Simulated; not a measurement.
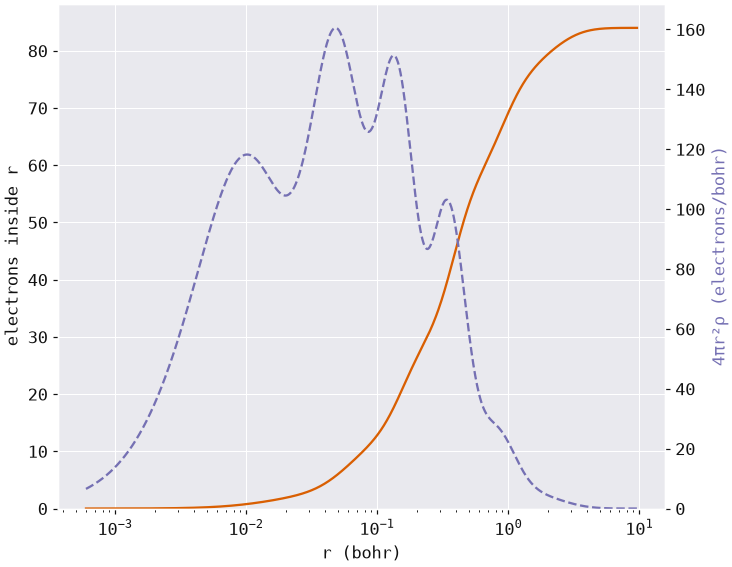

The neutral polonium atom in the configuration [Xe] 4f14 5d10 6s2 6p4 (high spin). Method: scalar-relativistic Kohn-Sham, PBE, spin-polarised, spherical densities, finite nucleus; computed with the in-house radial solver.

```
Z 84
configuration [Hg] 6p4
relativity scalar-relativistic
functional pbe,pbe
spin polarised
nucleus finite rms 5.5628 fm
c 137.035999084
```

The plot shows the number of electrons inside radius r (solid) and the radial density 4πr²ρ (dashed).

Question: Read the plot.

Answer: The count levels off at 84 electrons. Half of them lie within 0.364 bohr, 90 % within 1.42 bohr and 99 % within 3.63 bohr. The radial density has minima at 0.0198, 0.0851 and 0.241 bohr, where the count stands at 1.9, 10.9 and 30.0; these part the shells that the density resolves.

The run behind this needed 3 s of wall time on one thread (processor not recorded).
